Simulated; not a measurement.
# C2H6Si (vinylsilane) at B3LYP/6-311+G(d,p)

Aim: the energy change on altering one bond length of C2H6Si (vinylsilane) at B3LYP/6-311+G**, from 2 runs. 

The calculation is run with an electronic-structure code.

51 further runs of the same task are left out: 51 set aside as unsound or not needed.

### Step 1. The system as given

C2H6Si: 9 atoms, total charge 0, spin state singlet. SMILES: `C=C[SiH3]`. The coordinates come from a PBE0-D4/def2-TZVP relaxation.

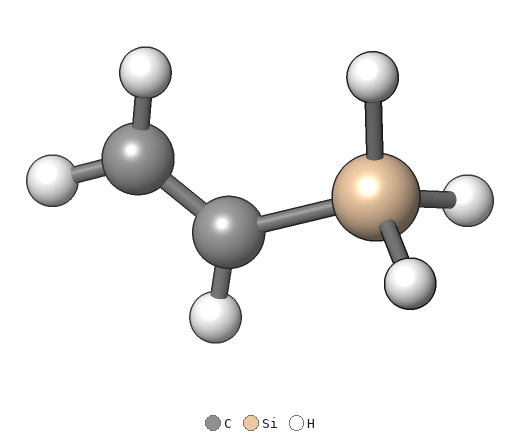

The structure, seen from a chosen angle (carbon grey, silicon light orange, hydrogen white).

### Step 2. The energy at B3LYP/6-311+G(d,p)

job.yaml

```yaml
crystal:
  periodic: [false, false, false]
  atoms:
    - {symbol: C, position_ang: [-0.713700, 0.870200, -1.048300]}
    - {symbol: C, position_ang: [-0.071300, 0.712500, 0.105600]}
    - {symbol: Si, position_ang: [0.560600, -0.932000, 0.700100]}
    - {symbol: H, position_ang: [-0.905700, 0.033000, -1.713900]}
    - {symbol: H, position_ang: [-1.076700, 1.838600, -1.381500]}
    - {symbol: H, position_ang: [0.089400, 1.592000, 0.727600]}
    - {symbol: H, position_ang: [2.035800, -0.893900, 0.893800]}
    - {symbol: H, position_ang: [0.223400, -1.972400, -0.307300]}
    - {symbol: H, position_ang: [-0.053200, -1.294300, 2.006700]}
basis:
  gaussian: {orbitals: 6-311+G_st__st_-spherical.json}
total_charge: 0
hamiltonian: {xc: {name: B3LYP}}
accuracy: high
output: {orbitals: {seedname: orbitals}}
```

The basis set 6-311+G** is read from a file made from the Basis Set Exchange's data (not shown).

The run is started by

```console
$ dft run job.yaml --threads 1 --pin off --max-ram 3480MiB --events-out events.jsonl --progress --plain --runs-dir runs
```

The program printed:

```text
Warning: RAYON_NUM_THREADS=1 ignored (pool sized by the plan → 1); use --threads N
Functional definition: B3LYP
  name "B3LYP"
  parameter a0 = 0.2
  parameter ax = 0.72
  parameter ac = 0.81
  exchange = (1 - a0 - ax)*slater_x + ax*b88_x + a0*exact_x
  correlation = (1 - ac)*vwn_rpa_c + ac*lyp_c
2118 factors; integrals over basis functions are off by at most 8.2e-9 eV
mean field evaluation 1: about -10042.9788 eV, gradient 5.4e1 eV
mean field evaluation 2: about -10036.9857 eV, gradient 6.9e1 eV
mean field evaluation 4: about -10050.1505 eV, gradient 3.3e0 eV
mean field evaluation 8: about -10050.1737 eV, gradient 2.0e-2 eV
mean field evaluation 16: about -10050.1737 eV, gradient 6.1e-7 eV
mean field -10050.17373537 eV, -369.3370725223 hartree, gradient 8.6e-8 eV, S^2 0.000000; 0 other end points of the search recorded, 0 dependent functions left out
reference -10050.17378286 eV, -369.3370742678 hartree; 16, 16 occupied and 94, 94 virtual orbitals, 2118 factors
Total energy: -10050.17378286 eV, -369.3370742678 hartree
```

It took 4.8 s on 1 thread of Intel Xeon 6975P-C (Granite Rapids), shared host; peak memory 0.35 GiB.

### Step 3. The distorted shape at the same level

input.yaml

```yaml
basis:
  gaussian:
    orbitals: 6-311+G_st__st_-spherical.json
crystal:
  periodic: [false, false, false]
  atoms:
    - symbol: C
      position_ang: [-0.612545, 1.182305, -0.746095]
    - symbol: C
      position_ang: [0.029855, 1.024605, 0.407805]
    - symbol: Si
      position_ang: [0.661755, -0.619895, 1.002305]
    - symbol: H
      position_ang: [-0.804545, 0.345105, -1.411695]
    - symbol: H
      position_ang: [-0.975545, 2.150705, -1.079295]
    - symbol: H
      position_ang: [0.190555, 1.904105, 1.029805]
    - symbol: H
      position_ang: [2.136955, -0.581795, 1.196005]
    - symbol: H
      position_ang: [0.223400, -1.972400, -0.307300]
    - symbol: H
      position_ang: [0.047955, -0.982195, 2.308905]
hamiltonian:
  xc: {name: B3LYP}
accuracy: high
output: {orbitals: {seedname: orbitals}}
```

The basis set 6-311+G** is read from a file made from the Basis Set Exchange's data (not shown).

The run is started by

```console
$ dft run input.yaml --threads 1 --pin off --max-ram 3480MiB --events-out events.jsonl --progress --plain --runs-dir runs
```

The program printed:

```text
Warning: RAYON_NUM_THREADS=1 ignored (pool sized by the plan → 1); use --threads N
Functional definition: B3LYP
  name "B3LYP"
  parameter a0 = 0.2
  parameter ax = 0.72
  parameter ac = 0.81
  exchange = (1 - a0 - ax)*slater_x + ax*b88_x + a0*exact_x
  correlation = (1 - ac)*vwn_rpa_c + ac*lyp_c
2118 factors; integrals over basis functions are off by at most 6.0e-9 eV
mean field evaluation 1: about -10041.9325 eV, gradient 5.4e1 eV
mean field evaluation 2: about -10035.4434 eV, gradient 7.0e1 eV
mean field evaluation 4: about -10049.1549 eV, gradient 4.0e0 eV
mean field evaluation 8: about -10049.1905 eV, gradient 3.1e-2 eV
mean field evaluation 16: about -10049.1905 eV, gradient 1.1e-6 eV
mean field -10049.19052033 eV, -369.3009400360 hartree, gradient 4.6e-8 eV, S^2 0.000000; 0 other end points of the search recorded, 0 dependent functions left out
reference -10049.19056823 eV, -369.3009417966 hartree; 16, 16 occupied and 94, 94 virtual orbitals, 2118 factors
Total energy: -10049.19056823 eV, -369.3009417966 hartree
```

Run time: 5.1 s. Hardware: 1 thread of Intel Xeon 6975P-C (Granite Rapids), shared host; peak memory 0.35 GiB.

### Step 4. Summary of results

Level: B3LYP/6-311+G**.

| quantity | value |
| --- | --- |
| first shape: total energy | -369.33707 Eh |
| first shape: HOMO energy | -7.77 eV |
| first shape: LUMO energy | -0.73 eV |
| first shape: HOMO–LUMO gap | 7.05 eV |
| distorted shape: total energy | -369.30094 Eh |
| distorted shape: HOMO energy | -7.89 eV |
| distorted shape: LUMO energy | -0.84 eV |
| distorted shape: HOMO–LUMO gap | 7.06 eV |
| energy change with the Si3–H8 bond stretched from 1.487 to 1.933 Å | 0.983 eV |

**Reading.** With the Si3–H8 bond stretched from 1.487 to 1.933 Å the energy rises by 0.98 eV (22.7 kcal/mol). The first shape isn't relaxed at this level, so the change isn't measured from a minimum.
